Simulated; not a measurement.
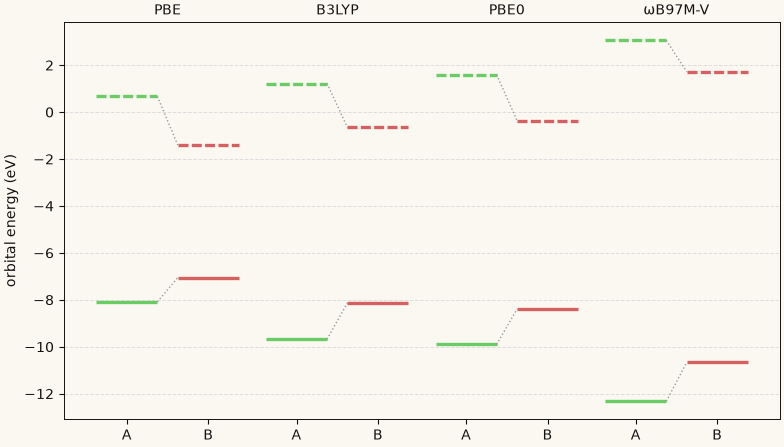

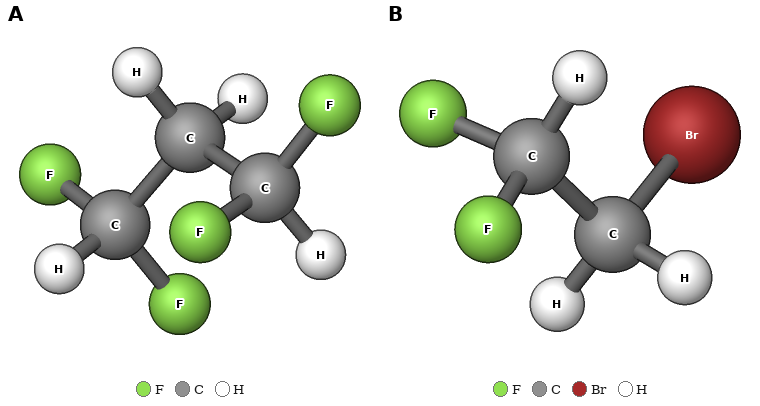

One change: A, C₃H₄F₄ (SMILES FC(F)CC(F)F), becomes B, C₂H₃BrF₂ (SMILES FC(F)CBr). CHF₂ (bound through C) on C is replaced by Br. HOMO (solid) and LUMO (dashed) computed in def2-TZVPP at PBE0-D4/def2-TZVP geometries, both minima by their frequencies, gas phase. Empty levels above zero depend strongly on the basis.

Q: What does the change do to HOMO and LUMO?

A: PBE: the HOMO rises by 1.03 eV, the LUMO falls by 2.07 eV, and the separation goes from 8.75 to 5.65 eV. B3LYP: the HOMO rises by 1.54 eV, the LUMO falls by 1.87 eV, and the separation goes from 10.90 to 7.48 eV. PBE0: the HOMO rises by 1.51 eV, the LUMO falls by 1.95 eV, and the separation goes from 11.49 to 8.03 eV. ωB97M-V: the HOMO rises by 1.65 eV, the LUMO falls by 1.34 eV, and the separation goes from 15.38 to 12.39 eV.

Q: Do the functionals agree on the effect?

A: They agree on the direction for both levels; the HOMO shift lies between 1.03 and 1.65 eV and the LUMO shift between −2.07 and −1.34 eV, while the separations themselves differ by up to 6.7 eV between functionals.

Caveats: one conformer of each flexible molecule.
